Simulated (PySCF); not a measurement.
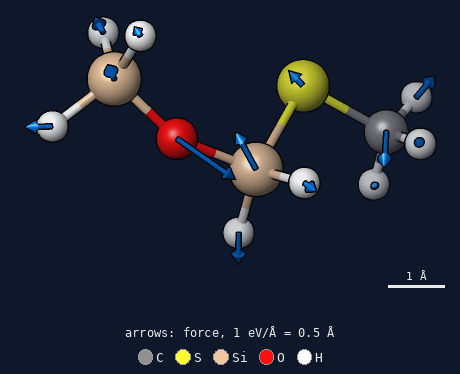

Starting geometry of CH8OSSi2 with the computed forces as blue arrows. Style: ball-and-stick. Shown from a free direction.

The start comes from GFN2-xTB. Its atoms were then displaced at random by about 0.01 Å.

Theory: PySCF, PBE0-D3(BJ)/def2-SVP geometry optimisation, gas phase. 

> What follows when this structure is relaxed?

It isn't relaxed: the largest force vector, on the O atom, is 2.77 eV/Å. The final displacements have little in common with the starting forces (cosine between the two patterns −0.09). Over 37 geometry steps the energy falls by 10.2 kcal/mol. The atom that moves furthest after the best rigid fit is an H atom (2.05 Å). By element the largest moves are H 2.05 Å, S 1.32 Å, C 0.94 Å, Si 0.93 Å, O 0.53 Å. Some distances before and after: O–Si 1.599 → 1.665 Å, H–Si 1.429 → 1.489 Å, H–Si 1.450 → 1.493 Å, C–H 1.061 → 1.098 Å. Among the angles between lasting bonds that change: Si–O–Si 156.2° → 136.5°, O–Si–H 100.9° → 107.6°, S–Si–H 110.3° → 104.7°. Groups turn about S–Si by about 110°, O–Si by about 45°.

The PBE0-D3(BJ)/def2-SVP geometry optimisation behind this (13 atoms in its input) needed 3.5 min of wall time on one thread of Arm Neoverse V1, with a peak memory of 0.52 GiB. The host was shared with other jobs, which can slow a run.
